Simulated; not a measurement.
C₂H₅FSi (SMILES FC=C[SiH3])

The calculation's input:

```
crystal:
  periodic: [false, false, false]
  atoms:
    - {symbol: F, position_ang: [-1.259910, 2.360947, 0.506445]}
    - {symbol: C, position_ang: [-0.578298, 1.355015, -0.047994]}
    - {symbol: C, position_ang: [-0.336667, 0.219878, 0.584949]}
    - {symbol: Si, position_ang: [0.614064, -1.145010, -0.228863]}
    - {symbol: H, position_ang: [-0.264164, 1.599597, -1.058088]}
    - {symbol: H, position_ang: [-0.716107, 0.118066, 1.598614]}
    - {symbol: H, position_ang: [1.843722, -1.465586, 0.542810]}
    - {symbol: H, position_ang: [-0.206653, -2.381573, -0.316290]}
    - {symbol: H, position_ang: [0.992513, -0.707635, -1.598485]}
basis:
  gaussian: {orbitals: def2-TZVPP}
hamiltonian: {xc: pbe0, dispersion: d4}
output: {orbitals: {seedname: orbitals}}
```

Launched as:

```sh
dft run in.yaml --threads 2 --pin off --events-out ev --progress --plain --max-ram 4352MiB
```

Geometry: PBE0-D4/def2-TZVP.

Level of theory: RKS PBE0-D4/def2-TZVPP.

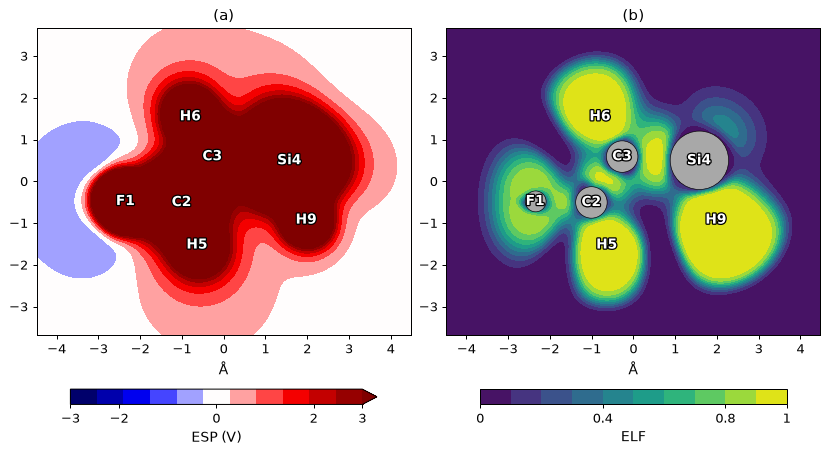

Figure 1. (a) electrostatic potential; (b) electron localisation function on the plane of atoms Si4, C3 and H6. Grey discs cover the atomic cores in the ELF map.

Read the bonding off the picture.

- Atoms in the plane: F, C, Si and H.
- C–C (1.32 Å): the ELF peaks at about 0.90 between the atoms (a multiple bond).
- C–F (1.34 Å): the ELF peaks at about 0.85 between the atoms, as expected for a polar covalent bond.
- C–Si (1.85 Å): the ELF peaks at about 0.95 between the atoms, as expected for a shared electron pair.
- C–H (1.09 Å): the ELF climbs to about 1 towards the hydrogen, as it does in any bond to H; a covalent bond by its length.
- Si–H (1.49 Å): the ELF climbs to about 1 towards the hydrogen.
- The ELF also peaks beside F1, away from the bonds: lone-pair regions.
- In this plane, outside the dense part of the molecule, the potential is most negative (−0.6 V) near F1.

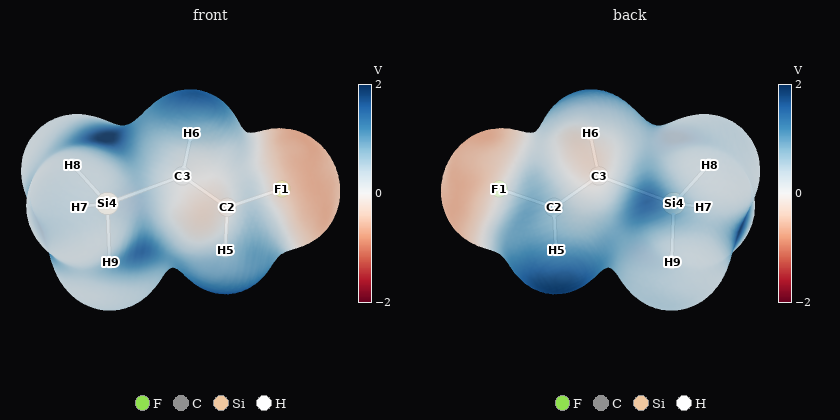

Figure 2. The molecular electrostatic potential painted on the density surface at 0.004 e/bohr³, seen from the front and from behind; the colour scale runs from red (negative) to blue (positive).

Which sites attract a positive test charge, and which a negative one?

A positive charge is drawn to the negative regions and a negative charge to the positive ones. The most negative region (about −0.6 V) lies over F1, the most positive (about +1.9 V) over Si4 and H5.

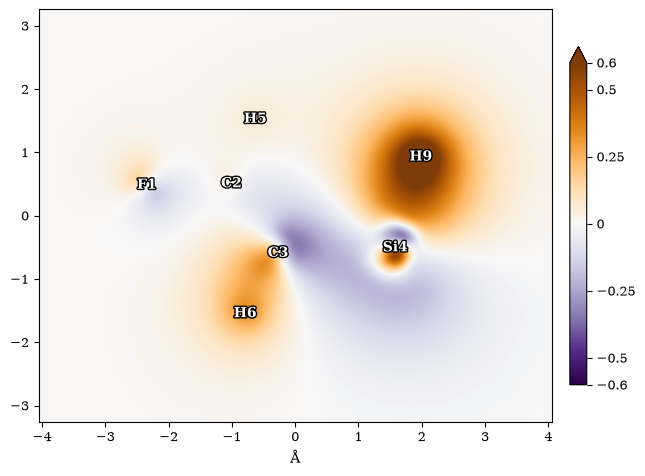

Figure 3. The HOMO−1 on the plane of atoms C3, C2 and H5 (values in Å⁻³ᐟ²; the overall sign is arbitrary).

Where does this orbital lie, and at what energy?

It lies mainly on Si4 (about 40 %), H9 (about 40 %) and C3 (about 10 %). Its energy is −9.78 eV.

A run of the PBE0-D4/def2-TZVPP single point behind this (9 atoms in its input) took 3 s of wall time on 2 threads of Arm Neoverse V1. The host was shared with other jobs. The program was a development build.
